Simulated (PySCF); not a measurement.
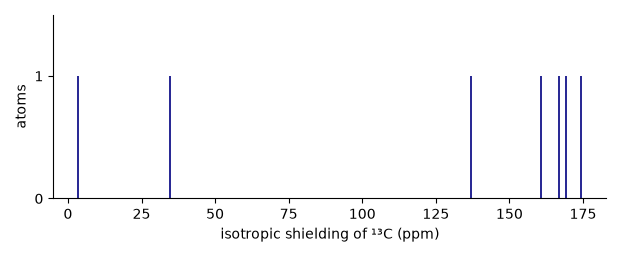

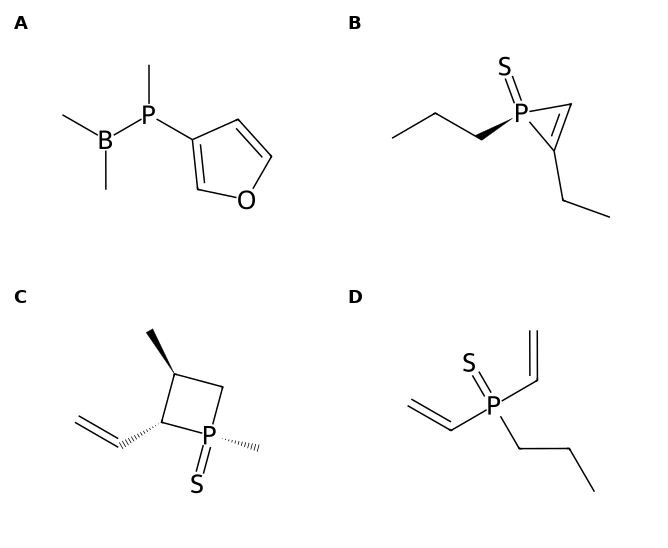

The sticks are computed shieldings of one of the molecules, for one fixed geometry (GFN2-xTB) with near-equal lines merged to their mean. Low shielding means a high chemical shift. Method: GIAO PBE0/pcSseg-1 NMR shielding, non-relativistic, gas phase (PySCF 2.14.0).

Match the spectrum to a structure.

Answer. B, `CCC[P@@]1(=S)C=C1CC`. Its 7 C atoms give lines at 3.5, 34.8, 137.1, 160.9, 167.0, 169.4, 174.4 ppm.

The geometry is semi-empirical. Around B, P such bond lengths and angles can be off by a tenth of an ångström or more and by several degrees, and values that hang on the shape move with them.

Timing: 4 timed runs behind this (PBE0/pcSseg-1 NMR shielding; inputs of 22 atoms) needed 2 to 2.5 min of wall time each, on one thread (processor not recorded).
